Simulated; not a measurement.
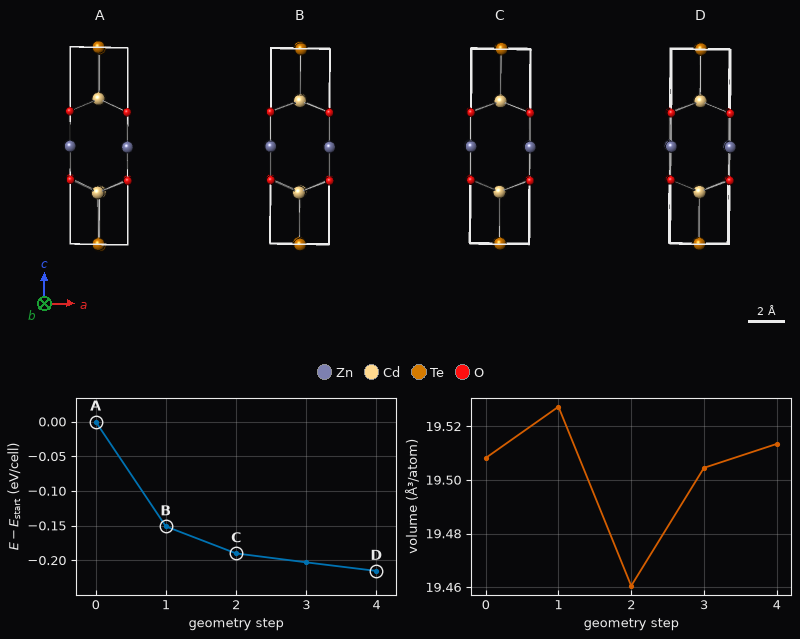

Frames of a relaxation of a crystal of ZnCd$_{2}$TeO$_{2}$ (a generated structure, set up in P1) (coarse preliminary run), marked on the history of the run. The picture is a ball-and-stick view of the cell of the calculation, seen along the b axis.

The calculation used an electronic-structure code, DFT PBE, scalar-relativistic, plane waves, PAW. Settings: plane-wave cutoff 420 eV; k-point mesh 6 × 4 × 2; occupations gaussian; smearing width 0.2 eV; no spin polarisation; cell and atoms relaxed; force threshold 0.025 eV/Å; at most 60 steps.

Describe the path.

Answer. The run was cut off at its time limit before the relaxation converged, so the last structure is only a point on the way. The energy falls by 0.215 eV per cell of the calculation in 4 geometry steps. Largest force component: 1.6 eV/Å at the start, 0.12 eV/Å at the end. The pressure goes from −0.02 to −0.10 GPa. A Zn atom moves most relative to the cell: 0.14 Å roughly along +b. Largest moves by element: Zn 0.14 Å, Cd 0.10 Å, Te 0.10 Å, O 0.08 Å. The drawn cell changes at constant volume: a 3.245 → 3.333 Å (+2.7 %), b 6.487 → 6.388 Å (−1.5 %), c 11.141 → 11.003 Å (−1.2 %), α 91.0° → 90.0°, β 91.1° → 90.1°, γ 86.9° → 88.7°. Among the contacts that change: Cd–O 2.576 → 2.451 Å, Te–Te 3.295 → 3.195 Å, Cd–Te 2.868 → 2.959 Å, Te–Te 3.245 → 3.333 Å. Bond angles that change, for instance: O–Zn–O 178.6° → 171.4°, Cd–O–Cd 140.9° → 147.2°, Cd–O–Cd 81.9° → 87.3°. The space group stays P1 (No. 1). From step 0 to 1: a Te atom moves most (0.12 Å), energy −0.151 eV per cell of the calculation. From step 1 to 2: a Cd atom moves most (0.04 Å), volume −0.3 %, energy −38.9 meV per cell of the calculation. From step 2 to 4: a Zn atom moves most (0.07 Å), volume +0.3 %, energy −25.3 meV per cell of the calculation.

The PBE cell relaxation behind this (12 atoms in its input) was stopped at its time limit after 5.7 min of wall time on one thread of Intel Xeon Platinum 8259CL (Skylake/Cascade Lake), with a peak memory of 0.82 GiB. Command: `dft run input.yaml --threads 1 --pin off --max-ram 2560MiB --backend cpu --events-out ev --progress --plain --runs-dir out`. The host was shared, and the program was a development build.
